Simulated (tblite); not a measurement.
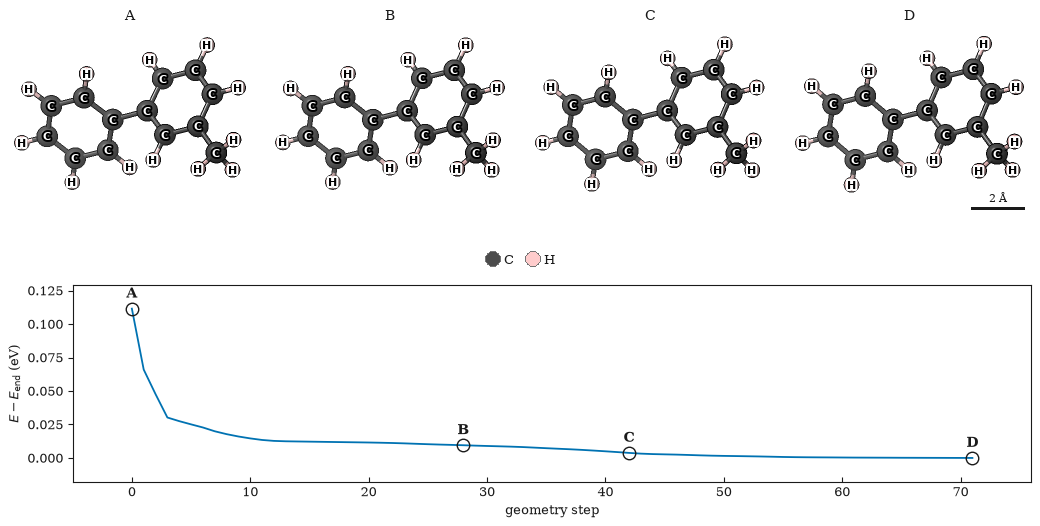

Frames of a relaxation of C$_{13}$H$_{12}$, marked on the history of the run. The picture is a ball-and-stick view, seen at a tilt.

Theory: GFN2-xTB geometry optimisation, gas phase in tblite 0.8.0. 

### Describe the path.

After 71 geometry steps the energy has fallen by 0.111 eV. The largest moves after the best rigid fit, 0.28 Å, are those of H atoms. By element the largest moves are H 0.28 Å, C 0.16 Å. Among the contacts that change: C–C 1.408 → 1.387 Å, C–H 1.106 → 1.091 Å, C–H 1.090 → 1.080 Å, C–C 1.491 → 1.499 Å. Bond angles that change, for instance: H–C–H 106.8° → 108.9°. From step 0 to 28: an H atom moves most (0.09 Å), energy −0.102 eV. From step 28 to 42: an H atom moves most (0.15 Å), energy −0.006 eV. From step 42 to 71: an H atom moves most (0.10 Å), energy −0.004 eV.

```json
{"step": "0", "E − E(0), eV": "0.0000"}
{"step": "1", "E − E(0), eV": "-0.0455"}
{"step": "2", "E − E(0), eV": "-0.0639"}
{"step": "3", "E − E(0), eV": "-0.0813"}
{"step": "4", "E − E(0), eV": "-0.0840"}
{"step": "5", "E − E(0), eV": "-0.0864"}
{"step": "6", "E − E(0), eV": "-0.0887"}
{"step": "7", "E − E(0), eV": "-0.0916"}
{"step": "8", "E − E(0), eV": "-0.0937"}
{"step": "9", "E − E(0), eV": "-0.0955"}
{"step": "10", "E − E(0), eV": "-0.0969"}
{"step": "13", "E − E(0), eV": "-0.0991"}
{"step": "16", "E − E(0), eV": "-0.0995"}
{"step": "20", "E − E(0), eV": "-0.1000"}
{"step": "23", "E − E(0), eV": "-0.1006"}
{"step": "26", "E − E(0), eV": "-0.1015"}
{"step": "29", "E − E(0), eV": "-0.1023"}
{"step": "32", "E − E(0), eV": "-0.1030"}
{"step": "36", "E − E(0), eV": "-0.1046"}
{"step": "39", "E − E(0), eV": "-0.1060"}
{"step": "42", "E − E(0), eV": "-0.1077"}
{"step": "45", "E − E(0), eV": "-0.1088"}
{"step": "49", "E − E(0), eV": "-0.1098"}
{"step": "52", "E − E(0), eV": "-0.1102"}
{"step": "55", "E − E(0), eV": "-0.1108"}
{"step": "58", "E − E(0), eV": "-0.1110"}
{"step": "61", "E − E(0), eV": "-0.1112"}
{"step": "65", "E − E(0), eV": "-0.1114"}
{"step": "68", "E − E(0), eV": "-0.1114"}
{"step": "71", "E − E(0), eV": "-0.1115"}
```

Time and hardware: the GFN2-xTB geometry optimisation behind this (25 atoms in its input) took 1.1 s on 2 threads of AMD EPYC 7R43, with a peak memory of 0.18 GiB. The host was shared, so the time is rough.
